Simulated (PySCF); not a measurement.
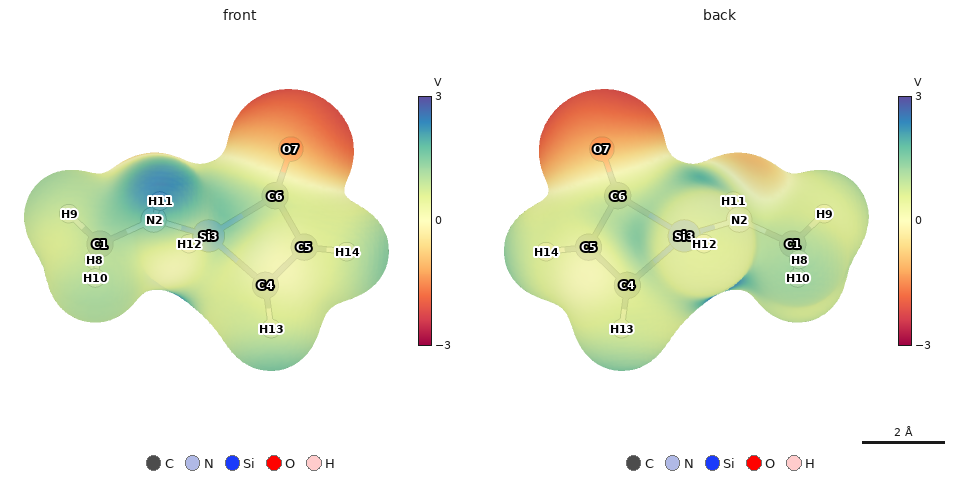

C$_{4}$H$_{7}$NOSi. The electrostatic potential painted on the density surface at 0.004 e/bohr³, seen from the front and from behind; the colour scale runs from red (negative) to blue (positive).

Geometry: GFN2-xTB.

Theory: CAM-B3LYP/def2-SVPD, SCF density, gas phase (PySCF 2.14.0).

The calculation's input:

```
{"job": {"kind": "uv", "xc": "CAM-B3LYP", "basis": "def2-SVPD", "nstates": 8, "ntriplets": 3}, "charge": 0, "multiplicity": 1}
C     -2.486635    -0.196956     0.541866
N     -1.209931     0.479247     0.550838
Si     0.185540    -0.009172    -0.304574
C      1.619568    -1.035768     0.444575
C      2.518879    -0.037136     0.453181
C      1.751668     1.113435    -0.065959
O      2.078483     2.264702    -0.215074
H     -2.585440    -0.753853    -0.385917
H     -3.297447     0.530630     0.602575
H     -2.585995    -0.897646     1.376533
H     -1.109337     1.088711     1.349125
H     -0.243173    -0.460100    -1.623324
H      1.809271    -2.045385     0.776584
H      3.553870    -0.041180     0.757430
```

Launched as:

```sh
OMP_NUM_THREADS=1 python probes_run.py task.json out
```

**Where is the surface potential most negative and most positive?**

The most negative region (about −2.1 V) lies over O7, the most positive (about +2.4 V) over Si3 and H11. O7 is a likely acceptor of a hydrogen bond.

**What dipole moment does the calculation give?**

Its dipole moment is 4.13 D.

The TDDFT CAM-B3LYP/def2-SVPD run behind this (14 atoms in its input) needed 82 s on one thread of Arm Neoverse N1, with a peak memory of 0.92 GiB. The host was shared with other jobs, which can slow a run.
